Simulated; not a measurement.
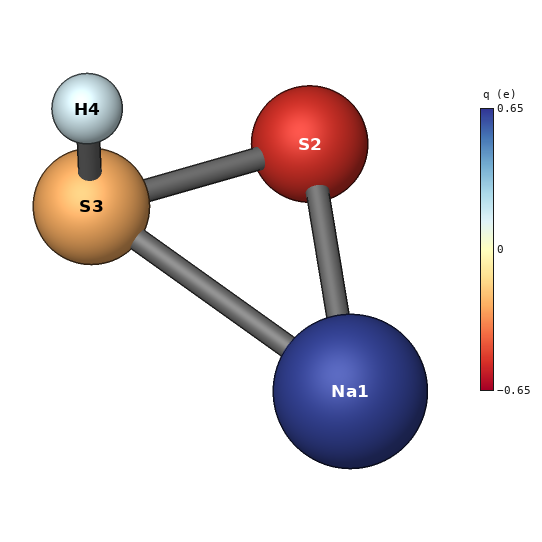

Atoms are coloured by their Mulliken charges. The geometry was computed by an optimisation with PBE0-D4/def2-TZVP. No frequency run is at hand to confirm it as a minimum. Level of theory: RKS PBE0-D4/def2-TZVP.

Give the Mulliken charges atom by atom.

| atom | value (e) |
| --- | --- |
| Na1 | 0.62 |
| S2 | −0.52 |
| S3 | −0.25 |
| H4 | 0.15 |

Mulliken values depend strongly on the basis set and can even reverse the polarity of a bond.

Timing: the PBE0-D4/def2-TZVP relaxation behind this (4 atoms in its input) needed 21 s (wall time) on 2 threads of Arm Neoverse V2. The host was shared with other jobs. The program was a development build.
